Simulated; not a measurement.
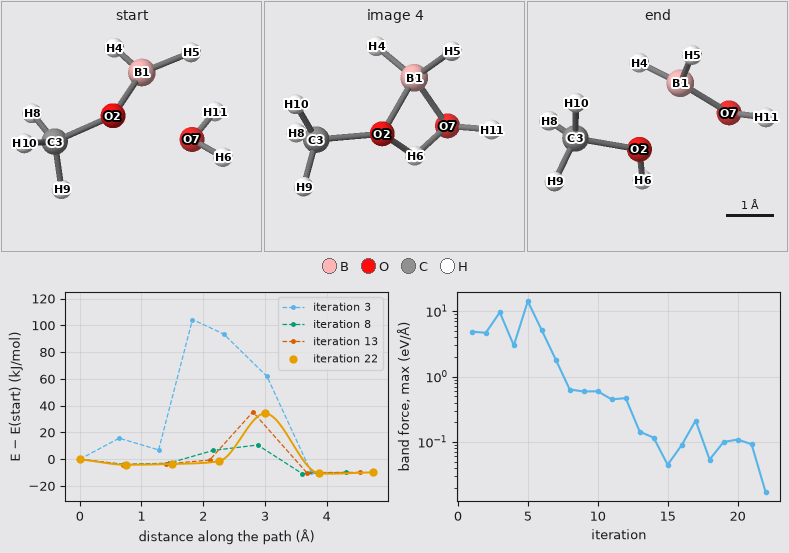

A search for the minimum-energy path of CH7BO2, made up at the start of CH5BO and H₂O by the nudged elastic band. Images are numbered from 0 (start) to 6 (end). The plot follows the band through its iterations. Style: ball-and-stick. Shown at a tilt.

Level of theory: RKS PBE0-D4/def2-SVP.

Input
```yaml
crystal:
  periodic: [false, false, false]
  atoms:
    - {symbol: B, position_ang: [-0.160760, 0.846778, 0.599190]}
    - {symbol: O, position_ang: [-0.356615, -0.458616, 0.887199]}
    - {symbol: C, position_ang: [-1.111703, -1.283999, 0.029703]}
    - {symbol: H, position_ang: [-0.795332, 1.384142, -0.271159]}
    - {symbol: H, position_ang: [0.478686, 1.477531, 1.396200]}
    - {symbol: H, position_ang: [2.328144, 0.375349, -0.183256]}
    - {symbol: O, position_ang: [1.663524, 0.641305, -0.825016]}
    - {symbol: H, position_ang: [-1.706367, -0.691261, -0.671960]}
    - {symbol: H, position_ang: [-0.441290, -1.934738, -0.538074]}
    - {symbol: H, position_ang: [-1.775916, -1.905941, 0.633596]}
    - {symbol: H, position_ang: [1.877630, 1.549450, -1.056425]}
basis:
  gaussian: {orbitals: def2-SVP}
hamiltonian: {xc: pbe0, dispersion: d4}
neb:
  images: 5
  climbing: true
  max_iterations: 40
  initial_path: idpp
  final_atoms:
    - {symbol: B, position_ang: [0.234406, 1.184939, 0.086210]}
    - {symbol: O, position_ang: [0.377628, -0.604456, 0.028319]}
    - {symbol: C, position_ang: [-0.855689, -1.318801, 0.072703]}
    - {symbol: H, position_ang: [-0.724168, 1.327439, -0.638876]}
    - {symbol: H, position_ang: [0.067160, 1.329374, 1.275243]}
    - {symbol: H, position_ang: [0.818121, -0.737013, -0.819919]}
    - {symbol: O, position_ang: [1.448800, 1.581791, -0.487831]}
    - {symbol: H, position_ang: [-1.524389, -0.990830, -0.725767]}
    - {symbol: H, position_ang: [-0.665268, -2.390634, 0.003248]}
    - {symbol: H, position_ang: [-1.308636, -1.089998, 1.035123]}
    - {symbol: H, position_ang: [2.132037, 1.708188, 0.171546]}
```

Command:
```bash
dft run in.yaml --threads 4 --pin off --events-out ev --progress --plain --max-ram 9574MiB
```

**Did the band converge, and can the barrier be trusted?**

The run is converged, with reservations. The band converged in 22 iterations. The largest component of the band force went from 4.9 to 0.017 eV/Å. The climbing image converged on the top of the path. The largest force component is 0.38 eV/Å at the start and 0.44 eV/Å at the end; unless such forces sit on atoms held in place, that end is no minimum, and the barrier measured from it can be far off. The first iteration put the highest image at 347.7 kJ/mol. The highest point, image 4, lies 34.2 kJ/mol above the start and 44.0 kJ/mol above the end; the end is at −9.8 kJ/mol relative to the start. Image 5 lies below both ends, at −10.5 kJ/mol, so an end isn't at the bottom of its valley.

Limits of the set-up: the start holds two separate molecules, 2.3 Å apart at their closest, whose relative position is a soft coordinate.

Run time: a run of the calculation behind this (11 atoms in its input) took 2.1 min (wall time) on 4 threads of Arm Neoverse V1. The host was shared with other jobs. The program was a development build.
